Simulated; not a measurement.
ZrH2OCl3F: several calculations on one system

**1. Relaxation**

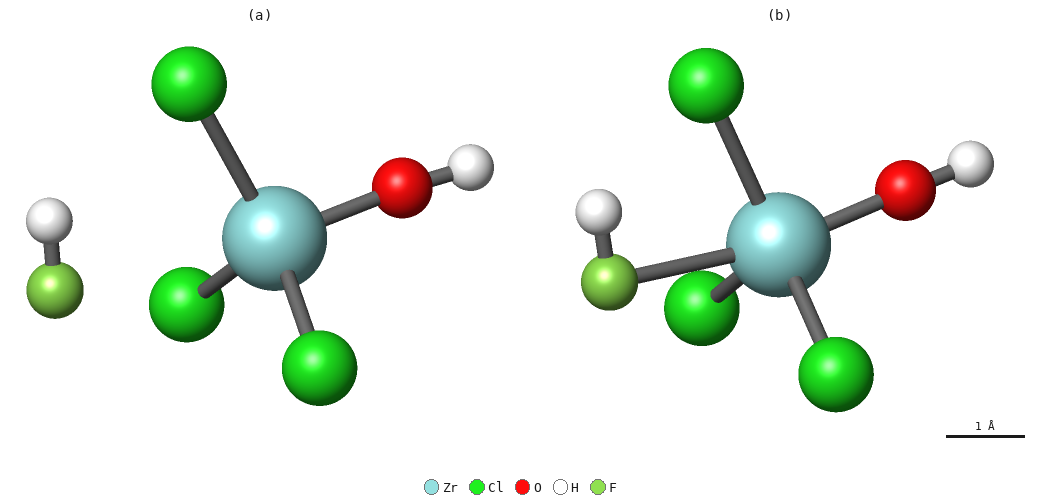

The structure of ZrH2OCl3F before (left) and after (right) a relaxation, at one scale.

A ball-and-stick model, seen at a tilt.

The run was meant to prepare an end point of a later path (reaction) calculation, from a guessed geometry; whether the relaxed structure still is that end point isn't judged here.

All numbers below come from RKS B3LYP-D4/def2-SVP.

Input file:
```yaml
crystal:
  periodic: [false, false, false]
  atoms:
    - { symbol: Zr, position_ang: [0.083474, -0.131651, -0.055315] }
    - { symbol: Cl, position_ang: [0.197331, -0.103021, 2.42783] }
    - { symbol: O, position_ang: [1.868881, -0.306295, -0.612403] }
    - { symbol: H, position_ang: [2.755357, -0.46295, -0.951047] }
    - { symbol: Cl, position_ang: [-0.679007, 1.882413, -0.996691] }
    - { symbol: Cl, position_ang: [-1.012447, -2.016645, -0.930496] }
    - { symbol: F, position_ang: [-2.763024, 0.108816, 1.31789] }
    - { symbol: H, position_ang: [-2.346964, 0.077233, 2.146932] }
basis:
  gaussian: { orbitals: def2-SVP }
hamiltonian:
  xc: b3lyp
  dispersion: d4
relax:
  f_tol: 0.03
  max_steps: 50
```

Launched with:
```bash
dft run input.yaml --threads 4 --pin off --max-ram 5120MiB --backend cpu --events-out ev --progress --plain --runs-dir out
```

Question: Summarise the run.

Answer: The energy falls by 7.01 kcal/mol in 7 accepted moves (8 points after the start). Largest force component: 1.2 eV/Å at the start, 0.026 eV/Å at the end. The line search rejected the trial step at point 7 of the run, counted from 0. The atom that moves furthest after the best rigid fit is F7 (0.50 Å). Largest moves by element: F 0.50 Å, H 0.44 Å, O 0.25 Å, Zr 0.25 Å, Cl 0.11 Å. Among the contacts that change: Zr1–F7 3.170 → 2.423 Å, Zr1–H8 3.286 → 2.658 Å, Zr1–Cl2 2.486 → 2.442 Å, F7–H8 0.928 → 0.952 Å. New bonds form, among them: Zr1–F7 (3.17 → 2.42 Å). Among the angles between lasting bonds that change: Cl2–Zr1–O3 104.7° → 98.7°, Zr1–O3–H4 174.6° → 178.8°, Cl2–Zr1–Cl6 113.7° → 117.5°.

Limits of the set-up: the start holds two separate molecules, 2.6 Å apart at their closest, whose relative position is a soft coordinate.

**2. Relaxation**

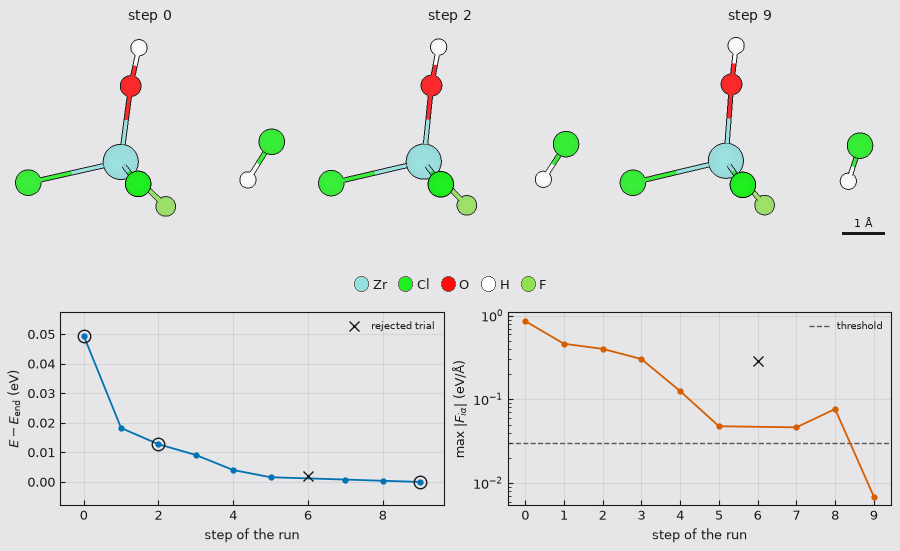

Frames of a relaxation of ZrH2OCl3F, marked on the history of the run. The picture is a ball-and-stick view, seen face on.

The run was meant to prepare an end point of a later path (reaction) calculation, from a guessed geometry; whether the relaxed structure still is that end point isn't judged here.

Computed with RKS B3LYP-D4/def2-SVP.

The input:
```yaml
crystal:
  periodic: [false, false, false]
  atoms:
    - { symbol: Zr, position_ang: [-0.586274, -0.274217, -0.538119] }
    - { symbol: Cl, position_ang: [0.095037, 0.97293, 2.898091] }
    - { symbol: O, position_ang: [1.230347, -0.678452, -0.209683] }
    - { symbol: H, position_ang: [2.159846, -0.793886, 0.003179] }
    - { symbol: Cl, position_ang: [-0.860517, 2.00487, -1.072124] }
    - { symbol: Cl, position_ang: [-1.269878, -1.551279, -2.396248] }
    - { symbol: F, position_ang: [-1.72393, -0.787582, 0.96809] }
    - { symbol: H, position_ang: [-0.941032, 0.155517, 2.693515] }
basis:
  gaussian: { orbitals: def2-SVP }
hamiltonian:
  xc: b3lyp
  dispersion: d4
relax:
  f_tol: 0.03
  max_steps: 50
```

Launched with:
```bash
dft run input.yaml --threads 4 --pin off --max-ram 5120MiB --backend cpu --events-out ev --progress --plain --runs-dir out
```

Question: Describe the path.

Answer: Over 8 accepted moves (9 points after the start) the energy falls by 0.049 eV. The largest force component goes from 0.86 to 0.0069 eV/Å. The line search rejected the trial step at point 6 of the run, counted from 0. Cl2 moves most after the best rigid fit: 0.34 Å. By element the largest moves are Cl 0.34 Å, Zr 0.13 Å, F 0.11 Å, H 0.11 Å, O 0.06 Å. Near-neighbour distances that change, for instance: Zr1–Cl2 3.718 → 3.291 Å, Zr1–H8 3.279 → 3.171 Å, Cl2–H8 1.335 → 1.296 Å, Zr1–F7 1.956 → 1.928 Å. Bond angles that change, for instance: Cl6–Zr1–F7 107.2° → 103.7°, Cl5–Zr1–F7 111.1° → 114.2°, Zr1–O3–H4 174.0° → 176.9°. From step 0 to 2: Cl2 moves most (0.17 Å), energy −0.037 eV. From step 2 to 9: Cl2 moves most (0.18 Å), energy −0.013 eV.

**3. Path**

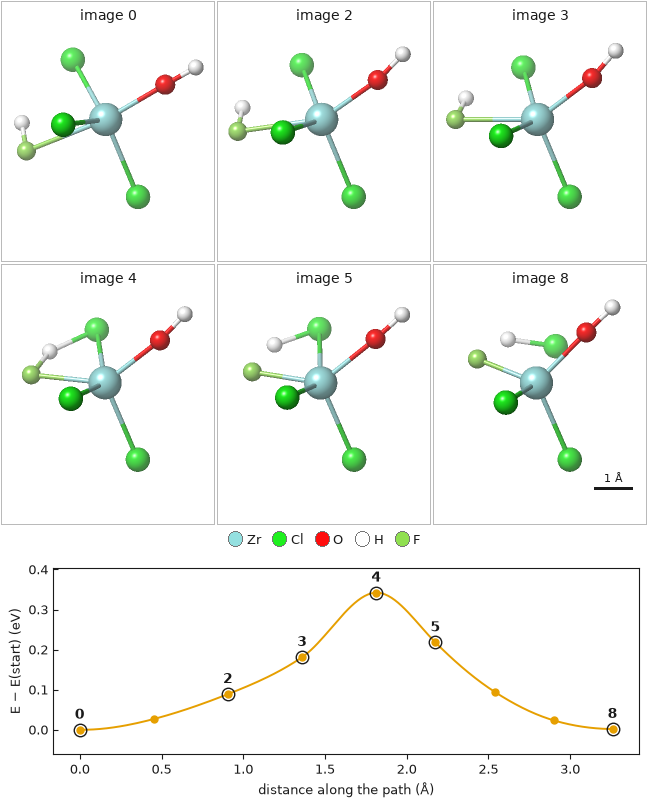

A search for the minimum-energy path of ZrH₂OCl₃F by the nudged elastic band. Images are numbered from 0 (start) to 8 (end). A ball-and-stick model, seen from a free direction.

Theory: RKS B3LYP-D4/def2-SVP. Settings: 7 movable images; climbing image; force threshold 0.05 eV/Å; iteration limit 60; starting path through a guess of the saddle point.

What happens along the path, and what is the barrier?

Answer. The two ends have nearly the same energy, and the highest point, image 4, lies 0.34 eV above the start. Breaking: F–H (0.95 → 2.15 Å), Cl–Zr (2.44 → 3.29 Å). Forming: Cl–H (2.15 → 1.30 Å). The band converged in 14 iterations, with a climbing image at the top.

Wall times: B3LYP-D4/def2-SVP relaxation (2 runs, 8 atoms), 23 to 26 s each; B3LYP-D4/def2-SVP vibrational analysis, 70 s; B3LYP-D4/def2-SVP path search (8 atoms), 3.9 min. They ran on 4 threads of Arm Neoverse V2. Each time covers all that its run computed. The hosts were shared with other jobs. The program was a development build.
